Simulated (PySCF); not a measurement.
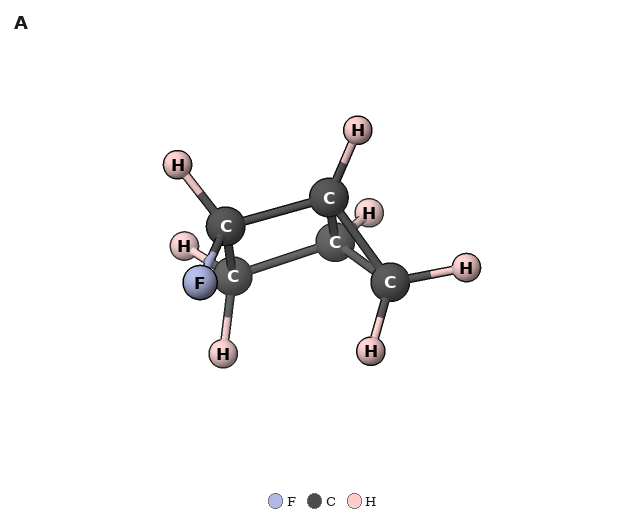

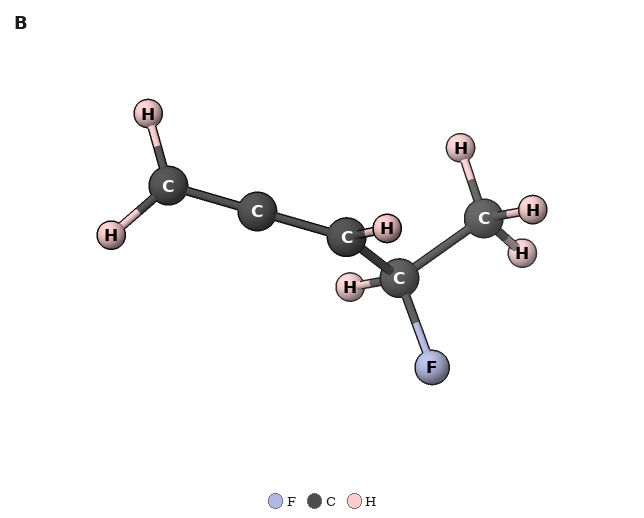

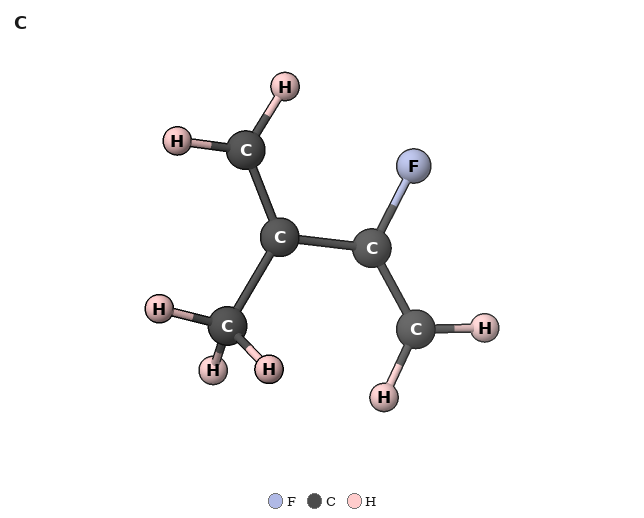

3 stationary structures of one formula. Geometries: PBE0-D3(BJ)/def2-SVP. Electronic energies: PBE0-D3(BJ)/def2-SVP (PySCF 2.14.0), without zero-point energy. No frequency run is at hand to confirm each as a minimum. Each is one conformer, not always the lowest.

Question: Which structure is the most stable?

Answer: C is lowest; A lies 7.9 kcal/mol above it, B lies 16.9 kcal/mol above it. A is `F[C@@H]1C[C@@H]2C[C@@H]21`, B is `C=C=C[C@@H](C)F`, C is `C=C(C)C(=C)F`.

Time and hardware: 3 timed runs behind this (PBE0-D3(BJ)/def2-SVP geometry optimisation; inputs of 13 atoms) took 28 to 45 s of wall time each, on one thread of Arm Neoverse V1. The hosts were shared with other jobs, which can slow a run.
